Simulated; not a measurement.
C₂H₃ClInNO (SMILES [CH3][In]([Cl])[N]=C=O)

```csv
atom,x (Å),y (Å),z (Å)
C,-0.4173,-1.5814,1.1838
In,0.4596,-0.0917,-0.0413
Cl,2.7089,0.0407,-0.6168
N,-0.5836,1.4363,-0.8757
C,-0.3304,2.3808,-1.5789
O,-0.1575,3.3146,-2.2576
H,-0.0697,-2.5619,0.8612
H,-1.5017,-1.5213,1.1093
H,-0.1082,-1.4162,2.2160
```

Geometry: PBE0-D4/def2-TZVP; core potentials replace the inner electrons of In.

Method: RKS PBE0-D4/def2-TZVPP.

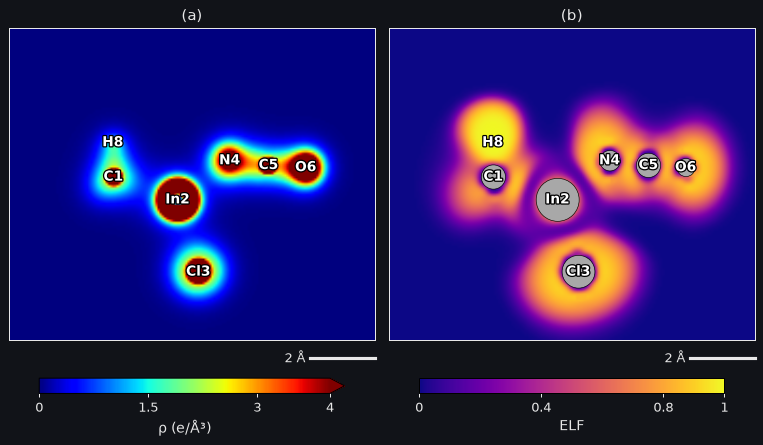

Figure 1. (a) electron density; (b) ELF on the plane of atoms In2, N4 and C5. Grey discs cover the atomic cores in the ELF map.

Question: Describe what can be read from this map.

Answer:
- The section cuts through C, In, Cl, N, O and H sites.
- C–O (1.17 Å): ρ at the midpoint is about 3.7 e/Å³; the ELF peaks at about 0.85 between the atoms: a multiple bond.
- C–N (1.20 Å): ρ at the midpoint is about 3.2 e/Å³; the ELF peaks at about 0.85 between the atoms; a multiple bond.
- In–N (2.03 Å): the density is about 0.73 e/Å³ at the midpoint; the ELF peaks at about 0.85 in the valence shell of N, 0.6 Å from its nucleus, and drops to about 0.15 between the two atoms.
- C–In (2.12 Å): the density is about 0.72 e/Å³ at the midpoint; the ELF peaks at about 0.85 in the valence shell of C, 0.7 Å from its nucleus, and drops to about 0.20 between the two atoms.
- In–Cl (2.33 Å): ρ at the midpoint is about 0.59 e/Å³; the ELF peaks at about 0.80 in the valence shell of Cl, 0.8 Å from its nucleus, and drops to about 0.15 between the two atoms.
- The ELF also peaks beside Cl3, O6 and N4, away from the bonds: lone-pair regions.

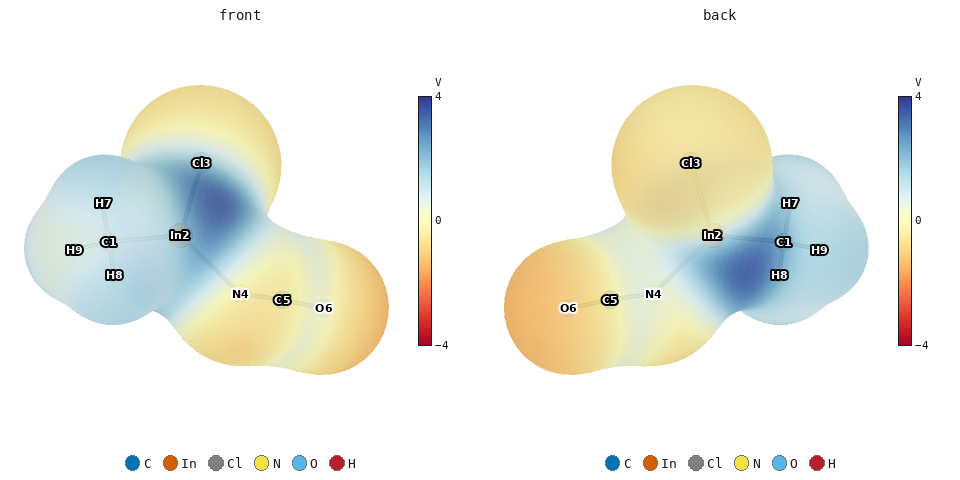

Figure 2. The electrostatic potential painted on the density surface at 0.002 e/bohr³, seen from the front and from behind; red is negative and blue positive.

Question: Describe the electrostatic potential map.

Answer: The most negative region (about −1.3 V) lies over O6, the most positive (about +3.5 V) over In2. O6 is a likely acceptor of a hydrogen bond.

The PBE0-D4/def2-TZVPP single point behind this (9 atoms in its input) took 3.5 s (wall time) on 4 threads of Intel Xeon Platinum 8488C. The command was `dft run in.yaml --threads 4 --pin off --events-out ev --progress --plain --max-ram 10444MiB`. The host was shared, so the time is rough. The program was a development build.
